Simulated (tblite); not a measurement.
# CH$_{5}$F$_{3}$GaN: property calculation

System: CH$_{5}$F$_{3}$GaN (Ga(NH2Me)F3).
Method: GFN1-xTB, U-SCC (tblite 0.8.0).

The run did not end well.

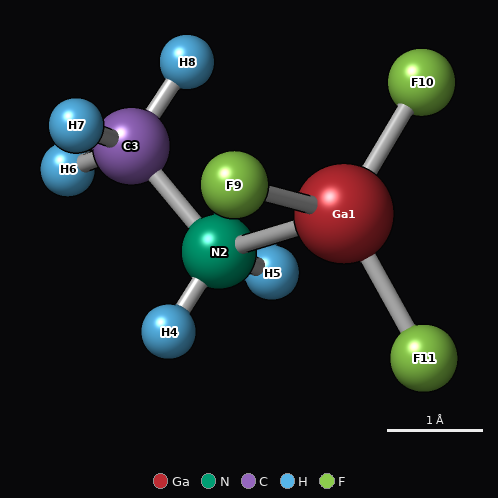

Fig. 1: The input geometry (ball-and-stick view, seen at a tilt; atoms are numbered from 1 in the order of the input). Sticks mark near contacts.

## Input (script.py)
```python
# GFN1-xTB spin-state energies
import json
import numpy as np
from tblite.interface import Calculator
from rdkit import Chem
from rdkit.Chem import AllChem

mol = Chem.AddHs(Chem.MolFromSmiles('C[NH2]->[Ga]([F])([F])[F]'))
AllChem.EmbedMolecule(mol, randomSeed=6055)
AllChem.MMFFOptimizeMolecule(mol, maxIters=500)
symbols = [a.GetSymbol() for a in mol.GetAtoms()]
numbers = np.array([a.GetAtomicNum() for a in mol.GetAtoms()])
positions = mol.GetConformer().GetPositions() / 0.529177210903

def run(charge, uhf):
    xtb = Calculator("GFN1-xTB", numbers, positions, charge=charge, uhf=uhf)
    xtb.set("verbosity", 0)
    xtb.add("spin-polarization", 1.0)
    return xtb.singlepoint()

states = [[0, 0], [0, 2], [0, 4]]  # charge, unpaired electrons
runs = [run(q, n) for q, n in states]
e = np.array([x.get('energy') for x in runs])
for (q, n), x in zip(states, e):
    print(f"charge {q:+d}, {n} unpaired: E = {x:.8f} Eh, relative {(x - e[0]) * 627.5095:.4f} kcal/mol")
out = {k: np.asarray(runs[0].get(k)).tolist() for k in ("energy", "gradient", "charges", "dipole", "orbital-energies", "orbital-occupations")}
out.update(symbols=symbols, positions=(positions * 0.529177210903).tolist(), state_energies=e.tolist(), state_charges=[x.get("charges").tolist() for x in runs])
json.dump(out, open("results.json", "w"))
```

Launch command:
```bash
python script.py
```

## The program's output
```
[17:29:21] Explicit valence for atom # 2 Ga, 4, is greater than permitted
Boost.Python.ArgumentError: Python argument types in
    rdkit.Chem.rdmolops.AddHs(NoneType)
did not match C++ signature:
    AddHs(RDKit::ROMol mol, bool explicitOnly=False, bool addCoords=False, boost::python::api::object onlyOnAtoms=None, bool addResidueInfo=False)
    AddHs(RDKit::ROMol mol, RDKit::MolOps::AddHsParameters params, boost::python::api::object onlyOnAtoms=None)
```

## What the run reported

| quantity | value |
| --- | --- |
| outcome | ended with an error |
| hardware | 1 thread of Arm Neoverse V2, 24 GiB of memory available, shared host |
| peak memory | 0.11 GiB |

The run ended with an error.

Cost: the tblite run behind this (11 atoms in its input) lasted 0.18 s of wall time on one thread of Arm Neoverse V2. The machine was shared with other jobs.
